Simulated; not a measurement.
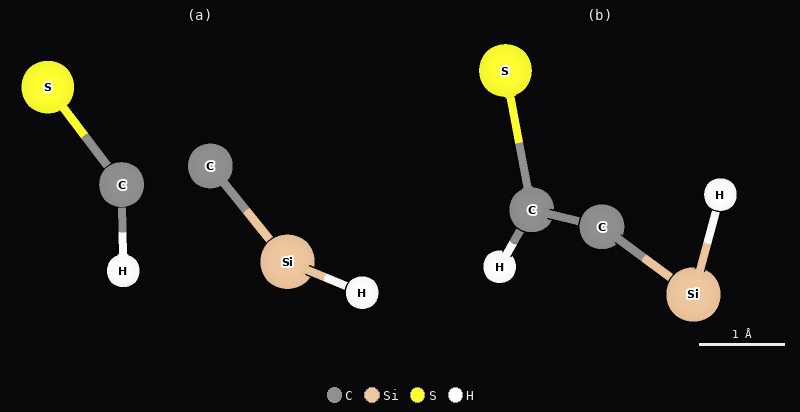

The structure of C2H2SSi before (left) and after (right) a relaxation, at one scale.

A ball-and-stick model, seen from a free direction.



The calculation used RKS PBE-D4/def2-SVP. (force threshold 0.03 eV/Å; at most 250 steps)

Summarise the run.

The atom that moves furthest after the best rigid fit is an H atom (1.27 Å). By element the largest moves are H 1.27 Å, S 1.23 Å, C 0.85 Å, Si 0.40 Å. Among the contacts that change: C–S 3.091 → 2.306 Å, C–C 1.864 → 1.351 Å, C–Si 1.641 → 1.763 Å, H–Si 1.420 → 1.530 Å. New bonds form, among them: C–C (1.86 → 1.35 Å). Bond angles that change, for instance: C–Si–H 150.2° → 99.8°, S–C–H 120.9° → 129.4°. After 14 geometry steps the energy has fallen by 239.9 kJ/mol. Largest force component: 3.5 eV/Å at the start, 0.01 eV/Å at the end.

The run behind this (6 atoms in its input) needed 15 s of wall time on 2 threads of Arm Neoverse V2. The host was shared, so the time is rough. The program was a development build.
